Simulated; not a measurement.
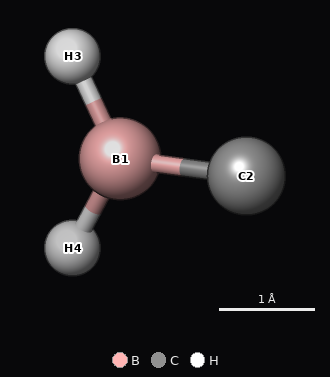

The starting structure (ball-and-stick view, seen at a tilt; atoms are numbered from 1 in the order of the input).

**CH$_{2}$B: geometry relaxation**

System: CH$_{2}$B, multiplicity 2.
Method: B3LYP/def2-SVP, UKS.

Figures and captions count atoms from 1; the log counts them from 0 in places.

**Input file**
```yaml
basis:
  gaussian:
    orbitals: def2-SVP
crystal:
  periodic: [false, false, false]
  atoms:
    - {symbol: B, position_ang: [-0.219200, 0.441300, -0.341900]}
    - {symbol: C, position_ang: [0.352700, -0.696700, 0.490700]}
    - {symbol: H, position_ang: [-0.744300, 0.187400, -1.377600]}
    - {symbol: H, position_ang: [-0.125900, 1.554000, 0.065300]}
magnetization:
  spin_polarized: true
  initial_magnetization: 1
relax: {}
hamiltonian:
  xc: {name: B3LYP}
```

Launch command:
```bash
dft run run.yaml --threads 1 --pin off --max-ram 3480MiB --events-out events.jsonl --progress --plain --runs-dir runs
```

**Output**
```
The last accepted step is kept in runs//last_step.txt (removed where the run ends without a failure and the disk answers)
Functional definition: B3LYP
  name "B3LYP"
  parameter a0 = 0.2
  parameter ax = 0.72
  parameter ac = 0.81
  exchange = (1 - a0 - ax)*slater_x + ax*b88_x + a0*exact_x
  correlation = (1 - ac)*vwn_rpa_c + ac*lyp_c
439 factors; integrals over basis functions are off by at most 3.5e-4 eV
mean field evaluation 1: about -1737.7879 eV, gradient 1.1e1 eV
mean field evaluation 2: about -1738.2909 eV, gradient 8.1e0 eV
mean field evaluation 4: about -1738.7529 eV, gradient 6.4e-1 eV
mean field evaluation 8: about -1738.7556 eV, gradient 3.3e-3 eV
mean field evaluation 16: about -1738.7524 eV, gradient 3.8e-1 eV
mean field evaluation 32: about -1738.7581 eV, gradient 2.2e-5 eV
mean field -1738.75810378 eV, -63.8981817414 hartree, gradient 5.2e-7 eV, S^2 0.824735; 5 other end points of the search recorded, 0 dependent functions left out
the calculation of the forces begins
reference -1738.75827621 eV, -63.8981880780 hartree; 7, 6 occupied and 31, 32 virtual orbitals, 439 factors
relax step   1: F+E_penalty+E_count = -1738.75810378 eV  Δ(F+E_penalty+E_count) = +0.000e0 eV  max|allowed force component| = 1.033e0 eV/Å  Δτ_max = 0.0000 Å  (170 SCF iters, accepted)
these checks for a lower state are left out or cut short: starts, cluster_reference, orbital_swaps, neighbouring_geometries, increment
439 factors; integrals over basis functions are off by at most 3.7e-4 eV
mean field evaluation 64: about -1738.7806 eV, gradient 7.6e-6 eV
mean field -1738.78059785 eV, -63.8990083832 hartree, gradient 7.6e-6 eV, S^2 0.813267; 0 other end points of the search recorded, 0 dependent functions left out
the calculation of the forces begins
reference -1738.78076974 eV, -63.8990147000 hartree; 7, 6 occupied and 31, 32 virtual orbitals, 439 factors
relax step   2: F+E_penalty+E_count = -1738.78059785 eV  Δ(F+E_penalty+E_count) = -2.249e-2 eV  max|allowed force component| = 3.883e-1 eV/Å  Δτ_max = 0.0122 Å  (52 SCF iters, accepted)
these checks for a lower state are left out or cut short: starts, cluster_reference, orbital_swaps, neighbouring_geometries, increment
439 factors; integrals over basis functions are off by at most 3.7e-4 eV
mean field -1738.78393179 eV, -63.8991309032 hartree, gradient 2.2e-7 eV, S^2 0.805828; 0 other end points of the search recorded, 0 dependent functions left out
the calculation of the forces begins
reference -1738.78410332 eV, -63.8991372067 hartree; 7, 6 occupied and 31, 32 virtual orbitals, 439 factors
relax step   3: F+E_penalty+E_count = -1738.78393179 eV  Δ(F+E_penalty+E_count) = -3.334e-3 eV  max|allowed force component| = 2.353e-2 eV/Å  Δτ_max = 0.0071 Å  (91 SCF iters, accepted)
these checks for a lower state are left out or cut short: starts, cluster_reference, orbital_swaps, neighbouring_geometries, increment
439 factors; integrals over basis functions are off by at most 3.8e-4 eV
mean field -1738.78390651 eV, -63.8991299743 hartree, gradient 9.9e-6 eV, S^2 0.807444; 0 other end points of the search recorded, 0 dependent functions left out
the calculation of the forces begins
reference -1738.78407813 eV, -63.8991362810 hartree; 7, 6 occupied and 31, 32 virtual orbitals, 439 factors
relax step   4: F+E_penalty+E_count = -1738.78390651 eV  Δ(F+E_penalty+E_count) = +2.527e-5 eV  max|allowed force component| = 3.573e-2 eV/Å  Δτ_max = 0.0039 Å  (52 SCF iters, rejected (line search))
these checks for a lower state are left out or cut short: starts, cluster_reference, orbital_swaps, neighbouring_geometries, increment
439 factors; integrals over basis functions are off by at most 3.7e-4 eV
mean field evaluation 96: about -1738.7840 eV, gradient 4.3e-5 eV
mean field -1738.78396875 eV, -63.8991322614 hartree, gradient 6.0e-7 eV, S^2 0.806509; 0 other end points of the search recorded, 0 dependent functions left out
the calculation of the forces begins
reference -1738.78414031 eV, -63.8991385661 hartree; 7, 6 occupied and 31, 32 virtual orbitals, 439 factors
relax step   5: F+E_penalty+E_count = -1738.78396875 eV  Δ(F+E_penalty+E_count) = -3.696e-5 eV  max|allowed force component| = 6.469e-3 eV/Å  Δτ_max = 0.0019 Å  (85 SCF iters, accepted)
these checks for a lower state are left out or cut short: starts, cluster_reference, orbital_swaps, neighbouring_geometries, increment
439 factors; integrals over basis functions are off by at most 3.7e-4 eV
mean field -1738.78397666 eV, -63.8991325521 hartree, gradient 3.8e-7 eV, S^2 0.806653; 0 other end points of the search recorded, 0 dependent functions left out
the calculation of the forces begins
reference -1738.78414822 eV, -63.8991388569 hartree; 7, 6 occupied and 31, 32 virtual orbitals, 439 factors
relax step   6: F+E_penalty+E_count = -1738.78397666 eV  Δ(F+E_penalty+E_count) = -7.909e-6 eV  max|allowed force component| = 5.185e-3 eV/Å  Δτ_max = 0.0010 Å  (86 SCF iters, accepted)
these checks for a lower state are left out or cut short: starts, cluster_reference, orbital_swaps, neighbouring_geometries, increment
439 factors; integrals over basis functions are off by at most 3.7e-4 eV
mean field -1738.78399143 eV, -63.8991330950 hartree, gradient 7.8e-6 eV, S^2 0.806862; 0 other end points of the search recorded, 0 dependent functions left out
the calculation of the forces begins
reference -1738.78416299 eV, -63.8991393997 hartree; 7, 6 occupied and 31, 32 virtual orbitals, 439 factors
relax step   7: F+E_penalty+E_count = -1738.78399143 eV  Δ(F+E_penalty+E_count) = -1.477e-5 eV  max|allowed force component| = 6.568e-3 eV/Å  Δτ_max = 0.0020 Å  (46 SCF iters, accepted)
these checks for a lower state are left out or cut short: starts, cluster_reference, orbital_swaps, neighbouring_geometries, increment
439 factors; integrals over basis functions are off by at most 3.7e-4 eV
mean field evaluation 128: about -1738.7840 eV, gradient 1.6e-3 eV
mean field -1738.78402363 eV, -63.8991342781 hartree, gradient 3.4e-6 eV, S^2 0.807157; 0 other end points of the search recorded, 0 dependent functions left out
the calculation of the forces begins
reference -1738.78419517 eV, -63.8991405824 hartree; 7, 6 occupied and 31, 32 virtual orbitals, 439 factors
relax step   8: F+E_penalty+E_count = -1738.78402363 eV  Δ(F+E_penalty+E_count) = -3.220e-5 eV  max|allowed force component| = 6.744e-3 eV/Å  Δτ_max = 0.0061 Å  (45 SCF iters, accepted)
these checks for a lower state are left out or cut short: starts, cluster_reference, orbital_swaps, neighbouring_geometries, increment
439 factors; integrals over basis functions are off by at most 3.7e-4 eV
mean field -1738.78403756 eV, -63.8991347901 hartree, gradient 7.7e-6 eV, S^2 0.807091; 0 other end points of the search recorded, 0 dependent functions left out
the calculation of the forces begins
reference -1738.78420909 eV, -63.8991410937 hartree; 7, 6 occupied and 31, 32 virtual orbitals, 439 factors
relax step   9: F+E_penalty+E_count = -1738.78403756 eV  Δ(F+E_penalty+E_count) = -1.393e-5 eV  max|allowed force component| = 4.876e-3 eV/Å  Δτ_max = 0.0035 Å  (47 SCF iters, accepted)
439 factors; integrals over basis functions are off by at most 3.7e-4 eV
mean field evaluation 160: about -1738.7825 eV, gradient 7.4e-4 eV
```

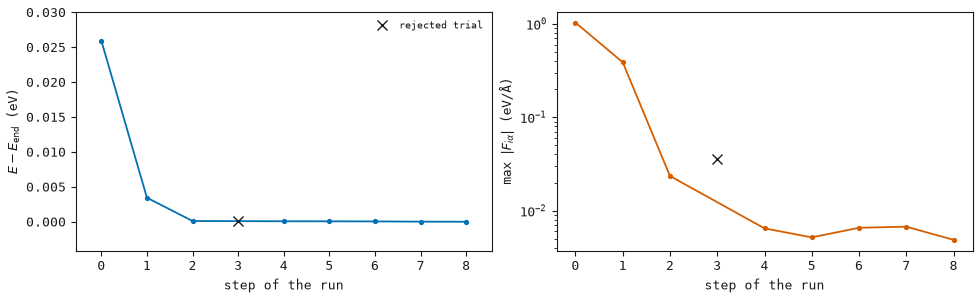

Progress of the relaxation, step by step (the first geometry is step 0 here and step 1 in the log).

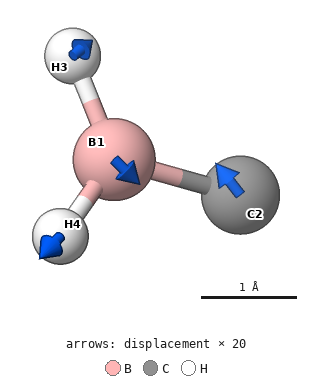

The starting structure with the displacements as blue arrows, magnified 20 times (ball-and-stick view, seen at a tilt). The two geometries are laid on each other by the best rigid fit. C2 moves most after the best rigid fit: 0.022 Å. By element the largest moves are C 0.022 Å, H 0.020 Å, B 0.020 Å. Among the contacts that change: B1–C2 1.522 → 1.488 Å, B1–H3 1.189 → 1.211 Å. Over 8 geometry steps the energy falls by 0.026 eV. Largest force component: 1 eV/Å at the start, 0.0049 eV/Å at the end. The line search rejected the trial step at point 3 (counted from 0) and went back. (Atoms are counted from 1 in the order of the input.)

```
mean field -1738.78403756 eV, -63.8991347901 hartree, gradient 7.7e-6 eV, S^2 0.807091; 5 other end points of the search recorded, 0 dependent functions left out
the calculation of the forces begins
reference -1738.78420909 eV, -63.8991410937 hartree; 7, 6 occupied and 31, 32 virtual orbitals, 439 factors
Total energy: -1738.78420909 eV, -63.8991410937 hartree
Atom 0 at    -0.210207     0.435213    -0.325408 Å, force     0.003774     0.000164     0.001491 eV/Å
Atom 1 at     0.342178    -0.694061     0.471480 Å, force    -0.003141     0.004876    -0.003264 eV/Å
Atom 2 at    -0.743551     0.171065    -1.380045 Å, force    -0.000767    -0.002649    -0.000020 eV/Å
Atom 3 at    -0.125120     1.573783     0.070473 Å, force     0.000134    -0.002390     0.001793 eV/Å
Dipole moment:    -0.114229     0.231941    -0.164580 e Å
```

**Trajectory as extended XYZ (Å, eV, eV/Å), 9 frames, from step=1 to step=9**
```
4
Properties=species:S:1:pos:R:3:forces:R:3 step=1 energy=-1738.75810
B    -0.2192    0.4413   -0.3419    0.5276  -1.0326   0.7721
C     0.3527   -0.6967    0.4907   -0.3364   0.6630  -0.4911
H    -0.7443    0.1874   -1.3776   -0.2245  -0.1020  -0.4415
H    -0.1259    1.5540    0.0653    0.0332   0.4717   0.1606
4
Properties=species:S:1:pos:R:3:forces:R:3 step=2 energy=-1738.78060
B    -0.2156    0.4345   -0.3364    0.2020  -0.3883   0.2960
C     0.3484   -0.6888    0.4842   -0.1376   0.2683  -0.2013
H    -0.7474    0.1785   -1.3853   -0.0670  -0.0196  -0.1291
H    -0.1221    1.5617    0.0740    0.0026   0.1396   0.0344
4
Properties=species:S:1:pos:R:3:forces:R:3 step=3 energy=-1738.78393
B    -0.2127    0.4300   -0.3325   -0.0036   0.0149  -0.0008
C     0.3454   -0.6840    0.4798    0.0096  -0.0235   0.0122
H    -0.7481    0.1757   -1.3871   -0.0020   0.0037  -0.0040
H    -0.1213    1.5644    0.0763   -0.0040   0.0050  -0.0074
4
Properties=species:S:1:pos:R:3:forces:R:3 step=4 energy=-1738.78391 accepted=F
B    -0.2131    0.4296   -0.3306    0.0183  -0.0172   0.0156
C     0.3468   -0.6876    0.4809   -0.0221   0.0357  -0.0296
H    -0.7479    0.1778   -1.3871    0.0047  -0.0066   0.0128
H    -0.1225    1.5662    0.0734   -0.0009  -0.0119   0.0011
4
Properties=species:S:1:pos:R:3:forces:R:3 step=5 energy=-1738.78397
B    -0.2123    0.4300   -0.3317    0.0015   0.0026   0.0065
C     0.3457   -0.6858    0.4800   -0.0016  -0.0007  -0.0041
H    -0.7480    0.1765   -1.3867    0.0012  -0.0016   0.0007
H    -0.1221    1.5654    0.0749   -0.0010  -0.0003  -0.0031
4
Properties=species:S:1:pos:R:3:forces:R:3 step=6 energy=-1738.78398
B    -0.2126    0.4301   -0.3309    0.0052   0.0033   0.0049
C     0.3457   -0.6866    0.4795   -0.0037   0.0016  -0.0050
H    -0.7475    0.1764   -1.3863   -0.0001  -0.0034   0.0012
H    -0.1223    1.5660    0.0742   -0.0014  -0.0016  -0.0010
4
Properties=species:S:1:pos:R:3:forces:R:3 step=7 energy=-1738.78399
B    -0.2123    0.4309   -0.3298    0.0066   0.0040   0.0042
C     0.3453   -0.6881    0.4782   -0.0048   0.0038  -0.0057
H    -0.7468    0.1758   -1.3852   -0.0008  -0.0050   0.0006
H    -0.1229    1.5674    0.0732   -0.0009  -0.0028   0.0009
4
Properties=species:S:1:pos:R:3:forces:R:3 step=8 energy=-1738.78402
B    -0.2111    0.4334   -0.3268    0.0067   0.0032   0.0031
C     0.3435   -0.6921    0.4741   -0.0051   0.0065  -0.0052
H    -0.7447    0.1732   -1.3819   -0.0018  -0.0057  -0.0009
H    -0.1244    1.5715    0.0711    0.0001  -0.0039   0.0031
4
Properties=species:S:1:pos:R:3:forces:R:3 step=9 energy=-1738.78404
B    -0.2102    0.4352   -0.3254    0.0038   0.0002   0.0015
C     0.3422   -0.6941    0.4715   -0.0031   0.0049  -0.0033
H    -0.7436    0.1711   -1.3800   -0.0008  -0.0026   0.0000
H    -0.1251    1.5738    0.0705    0.0001  -0.0024   0.0018
```

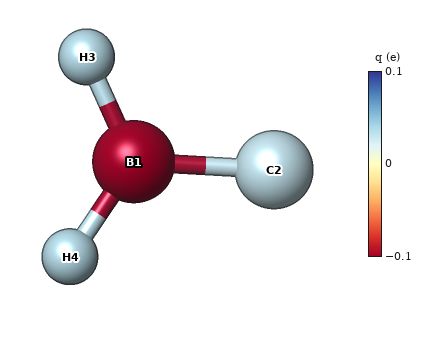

Mulliken charges, as the colour of each atom (ball-and-stick view, seen on its broad side; atoms are numbered from 1 in the order of the input). By element: B −0.10, C +0.03 and H +0.03 e.

**Key numbers**

- outcome: converged
- total energy: −63.899141 hartree
- basis functions: 38
- largest force: 0.007 eV/Å
- ⟨S²⟩: 0.807
- SCF solution under orbital rotations: stable
- dipole moment: 1.47 D
- hardware: 1 thread of Arm Neoverse V1, 112 GiB of memory available, shared host
- wall time: 16 s
- peak memory: 0.1 GiB
